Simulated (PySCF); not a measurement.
BPH3Cl: localise calculation

- system: BPH3Cl, SMILES PBCl
- method: PBE0/4-31G, RKS, sfX2C (PySCF 2.14.0)

The geometry comes from this level: GFN2-xTB.

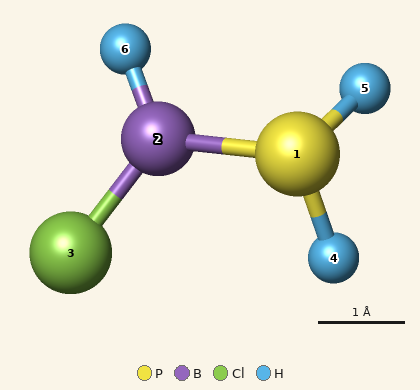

*The structure as given in the input (ball-and-stick view, seen at a tilt; atoms are numbered from 1 in the order of the input).*

Bond lengths as drawn: B–Cl 1.70 Å, B–H 1.17 Å, B–P 1.88 Å and H–P 1.38 Å.

Input (job.py)
```python
import numpy
from pyscf import gto, dft, lo

mol = gto.M(
    atom='mol.xyz',
    basis='4-31g',
    max_memory=1860,
    verbose=3,
)

mf = dft.RKS(mol)
mf.xc = 'pbe0'
mf = mf.x2c()
mf.kernel()

e_tot = mf.e_tot
print('Final energy', e_tot)
occ = mf.mo_coeff[:, 11:mol.nelec[0]]
loc = lo.ibo.ibo(mol, occ)
r1 = numpy.einsum('xij,ip,jp->px', mol.intor('int1e_r'), loc, loc)
spread = numpy.einsum('ij,ip,jp->p', mol.intor('int1e_r2'), loc, loc) - (r1 ** 2).sum(1)
centres = r1 * 0.529177
print('orbital  centre (A)  spread (bohr^2)')
for i, (c, s) in enumerate(zip(centres, spread), 1):
    print('%3d %9.4f %9.4f %9.4f %9.4f' % (i, *c, s))
```

File mol.xyz
```
6

P     -0.377850     0.516840    -0.948490
B      0.665420    -0.279920     0.403140
Cl     0.669800    -1.964800     0.589550
H     -1.530850    -0.233270    -0.840970
H     -0.846400     1.603250    -0.239160
H      1.419880     0.357890     1.035930
```

Command:
```bash
OMP_NUM_THREADS=1 python job.py
```

The program's output
```
converged SCF energy = -828.909942470336
Final energy -828.9099424703357
 Iterative localization: IB/P4/2x2, 8 iter; Final gradient 8.87e-10
orbital  centre (A)  spread (bohr^2)
  1    0.6212   -2.3542    0.5924    2.6779
  2   -1.1593   -0.0044   -0.8713    3.8647
  3    0.6630   -1.2696    0.5074    2.7230
  4    1.2118    0.1873    0.8622    2.7846
  5    0.1018    0.1098   -0.2777    3.7477
  6   -0.6839    1.2543   -0.4565    3.8812
  7    0.6673   -1.7926    0.5663    4.8590
  8    0.7098   -1.9124    0.6236    4.3850
  9   -0.1196    0.5551   -1.3416    5.1582
```

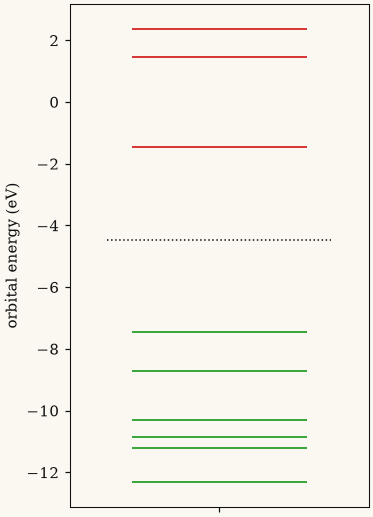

*Orbital energies near the frontier; the dotted line parts filled from empty levels, and levels within 0.02 eV of each other stand side by side.*

Highest filled −7.47 eV, lowest empty −1.46 eV, 6.01 eV apart.

Results in brief

- outcome: converged
- total energy: −828.909942 hartree
- basis functions: 41
- HOMO: −7.47 eV
- LUMO: −1.46 eV
- dipole moment: 1.39 D
- hardware: 1 thread of Arm Neoverse V1, 24 GiB of memory available, shared host
- wall time: 2.8 s
- peak memory: 0.23 GiB
